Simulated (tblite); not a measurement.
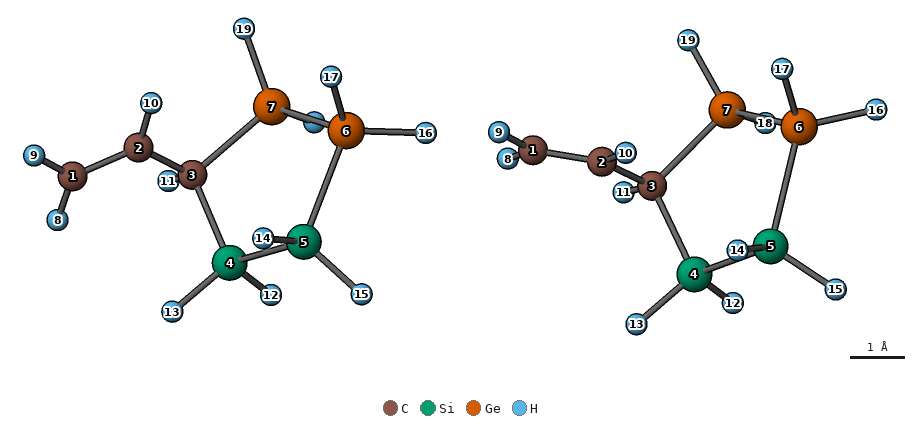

Two geometries of C₃H₁₂Ge₂Si₂, drawn at one scale. One is the start of a relaxation, the other its converged end. Style: ball-and-stick. Shown at a tilt.

The calculation used tblite, GFN2-xTB geometry optimisation, gas phase. 

> Which of the two is the end point?

The right one is the relaxed one. Over 123 geometry steps the energy falls by 0.519 eV. H8 moves most after the best rigid fit: 1.25 Å. By element the largest moves are H 1.25 Å, C 0.51 Å, Si 0.24 Å, Ge 0.17 Å. Among the contacts that change: Si4–Si5 2.220 → 2.336 Å, Si5–Ge6 2.294 → 2.368 Å, C3–Ge7 1.967 → 2.011 Å, Ge6–H16 1.552 → 1.514 Å. Bond angles that change, for instance: H16–Ge6–H17 113.5° → 100.9°, Ge6–Ge7–H19 111.6° → 121.0°, H18–Ge7–H19 110.8° → 102.9°. Among other motions, torsion angles change about C2–C3 by about 45°. Cost: 1.4 s on 1 thread of Arm Neoverse V1 (shared host).
